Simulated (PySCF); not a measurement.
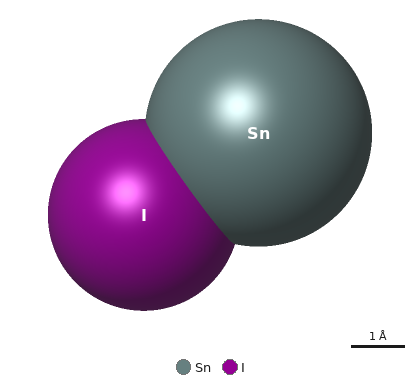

A diatomic species, drawn at its MP2/STO-3G (UHF) bond length. The species is neutral and a spin doublet. Singly occupied orbitals: π↑. Program: PySCF 2.14.0; non-relativistic.

Give the equilibrium distance and the harmonic wavenumber with CCSD(T)/STO-3G (UHF); M06/STO-3G (UKS); MP2/STO-3G (UHF).

The species is SnI.

```json
{"level": "CCSD(T)/STO-3G (UHF)", "r_e (Å)": "2.717", "ω_e (cm⁻¹)": "231"}
{"level": "M06/STO-3G (UKS)", "r_e (Å)": "2.690", "ω_e (cm⁻¹)": "225"}
{"level": "MP2/STO-3G (UHF)", "r_e (Å)": "2.709", "ω_e (cm⁻¹)": "235"}
```

The run warned: fragment energies failed.
